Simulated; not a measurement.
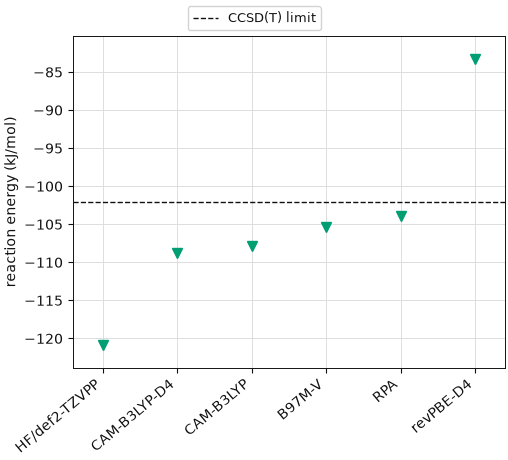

Electronic reaction energy of GeSiH₄ClF ([F][GeH2][SiH2]Cl) + C₂H₆O (CCO) → C₂H₇ClOSi (CCO[SiH2]Cl) + GeH₃F ([F][GeH3]) (SMILES in brackets) at several levels (functionals in def2-TZVPP unless a basis is named), isolated molecules at PBE0-D4 triple-zeta geometries, minima by their frequencies, no zero-point or thermal terms. The line is frozen-core CCSD(T) at the basis limit (MP2 extrapolated from triple and quadruple zeta, plus CCSD(T) less MP2 in a smaller set). RPA holds a correlation term that converges slowly with the basis, so part of the distance to the limit is basis error. No dispersion term is added to CAM-B3LYP.

What range do the values span, the line included?

From −120.9 kJ/mol (HF/def2-TZVPP) to −83.3 kJ/mol (revPBE-D4).

What do zero-point energy and temperature add?

Zero-point change −4.6 kJ/mol; at 298.15 K and 1 bar the CCSD(T) limit plus thermal terms gives an enthalpy of reaction of −107.9 and a free energy of −103.2 kJ/mol (harmonic PBE0-D4 modes, ideal gas).

Caveats: no scalar relativity up to krypton; outer-core shells are correlated without core-valence functions, which makes the correlated values less sure; one conformer of each flexible molecule.
